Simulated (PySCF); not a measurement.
C₅H₁₃N (SMILES CCN(C)CC)

```tsv
atom	x (Å)	y (Å)	z (Å)
C	-1.8431	-1.4100	0.1780
C	-1.4436	-0.0079	-0.2721
N	-0.1245	0.3598	0.2202
C	0.0356	1.7946	0.3165
C	0.9516	-0.2476	-0.5470
C	2.2345	-0.3654	0.2702
H	-2.8805	-1.6009	-0.0856
H	-1.7320	-1.4911	1.2555
H	-1.2269	-2.1732	-0.2896
H	-2.1605	0.7023	0.1476
H	-1.5061	0.0658	-1.3725
H	1.0039	2.0187	0.7581
H	-0.0264	2.2991	-0.6625
H	-0.7368	2.2018	0.9678
H	0.6368	-1.2521	-0.8336
H	1.1515	0.3187	-1.4754
H	2.6757	0.6079	0.4670
H	2.0185	-0.8458	1.2204
H	2.9625	-0.9653	-0.2706
```

Geometry: GFN2-xTB.

Method: PBE0/def2-SVPD, SCF density, gas phase in PySCF.

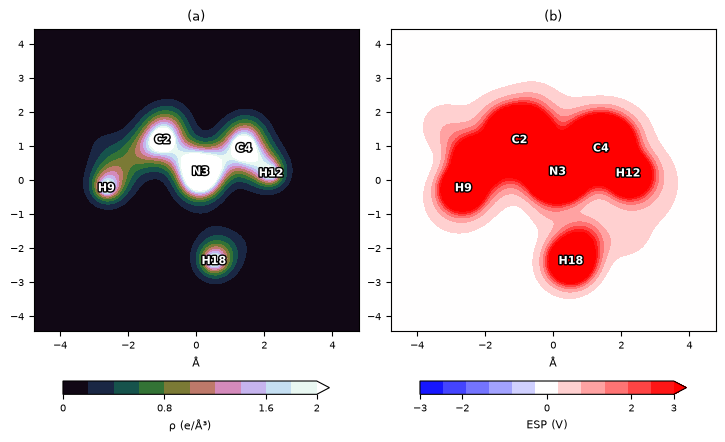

Figure 1. (a) total electron density; (b) electrostatic potential on the plane of atoms N3, C4 and H12.

Question: What does the map show?

Answer:
- The section cuts through C, N and H sites.
- C–N (1.45 Å): ρ is about 2 e/Å³ halfway.
- C–H (1.09 Å): ρ at the midpoint is about 2 e/Å³.
- The potential has no marked negative region in this plane.

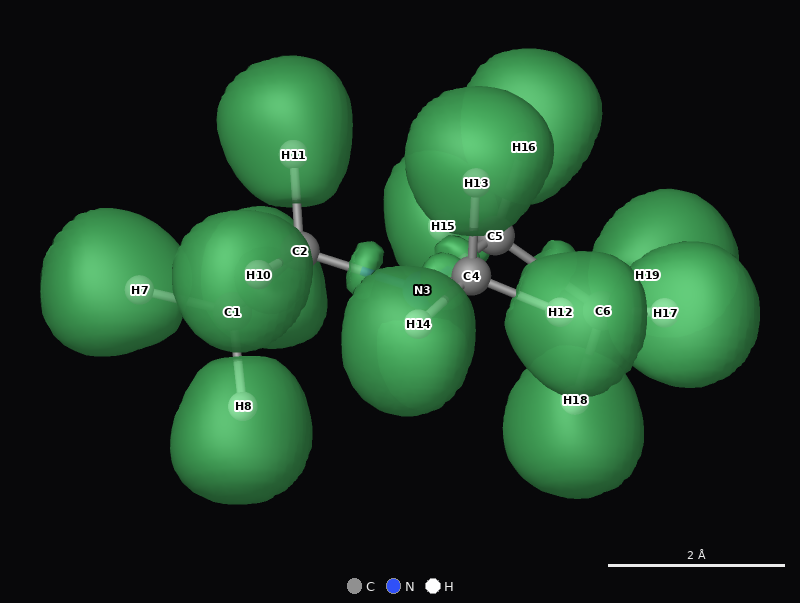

Figure 2. Isosurface of the electron localisation function at 0.85 (green), seen from one side. Core shells and regions of very low density are left out.

Question: What do the ELF domains correspond to?

Answer: At this value the surface marks out two regions between bonded C–C atoms (shared pairs), three regions between bonded C–N atoms (shared pairs), 13 regions around hydrogen nuclei and one lobe on N, pointing away from the bonds (lone pairs).


C–N (1.45 Å): the ELF peaks at about 0.95 between the atoms, as expected for a shared electron pair. C–C (1.53 Å): the ELF peaks at about 0.95 between the atoms (a covalent bond).

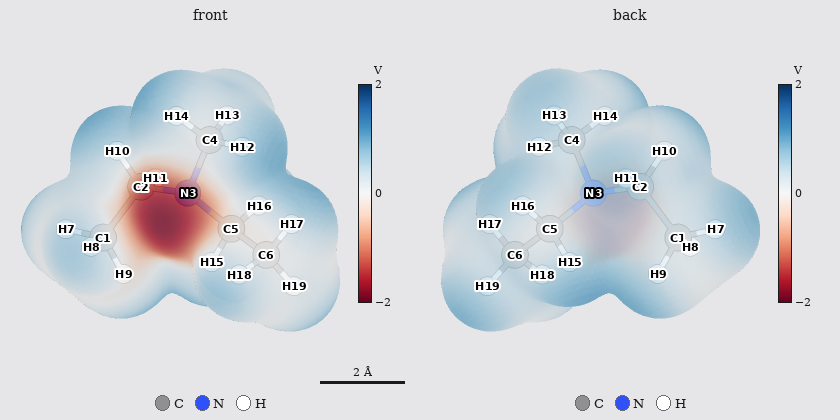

Figure 3. The electrostatic potential painted on the density surface at 0.004 e/bohr³, seen from the front and from behind; red is negative and blue positive.

Question: Describe the electrostatic potential map.

Answer: The most negative region (about −1.8 V) lies over N3, the most positive (about +0.9 V) over the H atoms. N3 is a likely acceptor of a hydrogen bond.

Time and hardware: the TDDFT PBE0/def2-SVPD run behind this (19 atoms in its input) needed 41 s of wall time on one thread of Arm Neoverse V1, with a peak memory of 0.86 GiB. The host was shared, so the time is rough.
